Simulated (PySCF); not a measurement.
Run report: C$_{3}$H$_{3}$BN$_{2}$, single-point calculation

- system: C$_{3}$H$_{3}$BN$_{2}$
- method: revPBE/def2-SVP, RKS (PySCF 2.14.0)

The geometry comes from this level: PBE0-D4/def2-TZVP.

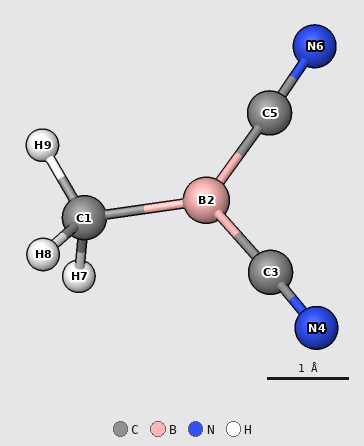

The structure as given in the input (ball-and-stick view, seen at a tilt; atoms are numbered from 1 in the order of the input). Bond lengths as drawn: B–C 1.53 to 1.54 Å, C–H 1.09 to 1.10 Å and C–N 1.15 Å.

Input file (job.py):
```python
from pyscf import gto, dft

molecule = gto.M(
    atom='''
C       -0.394000      -0.580900       0.985200
B        0.161500       0.158400      -0.251000
C        0.828000      -0.599000      -1.404100
N        1.327400      -1.198500      -2.252300
C        0.022200       1.676300      -0.406500
N       -0.094800       2.819700      -0.490600
H       -1.433900      -0.843700       0.730200
H        0.116700      -1.521300       1.194100
H       -0.444700       0.042800       1.878000
''',
    charge=0,
    verbose=3,
    max_memory=1860,
    basis='def2-svp',
)

mf = dft.RKS(molecule, xc='revpbe')
mf.grids.level = 5
mf.conv_tol = 1e-10
mf.kernel()
if not mf.converged:
    mf = mf.newton().run(mf.mo_coeff, mf.mo_occ)

e_tot = mf.e_tot
print(f'total energy: {e_tot:.8f} hartree')
```

Run on 1 thread of Intel Xeon (Granite Rapids), 32 GiB of memory available, shared host.

Launch command:
```bash
OMP_NUM_THREADS=1 python job.py
```

Log:
```
[file] SyntaxWarning: invalid escape sequence '\W'
  S = {(paw_set(r)[0], bool(re.search(r"spin_orbit\W+true|paw_fr", str((r.get("files") or {}).get("input") or "")) or re.search("(?i)spin.orbit\W+(value\W+)?(true|yes)|value\W+spin-orbit", json.dumps(r.get("inputs"), default=str)))) for r in records}
converged SCF energy = -250.208721737816
total energy: -250.20872174 hartree
```

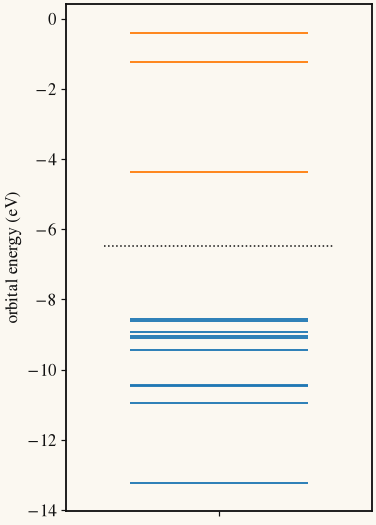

Orbital energies near the frontier; the dotted line parts filled from empty levels, and levels within 0.02 eV of each other stand side by side. Highest filled −8.56 eV, lowest empty −4.39 eV, 4.17 eV apart.

Results in brief:

| quantity | value |
| --- | --- |
| outcome | converged |
| total energy | −250.208722 hartree |
| basis functions | 99 |
| HOMO | −8.56 eV |
| LUMO | −4.39 eV |
| dipole moment | 3.45 D |
| wall time | 14 s |
| peak memory | 0.51 GiB |
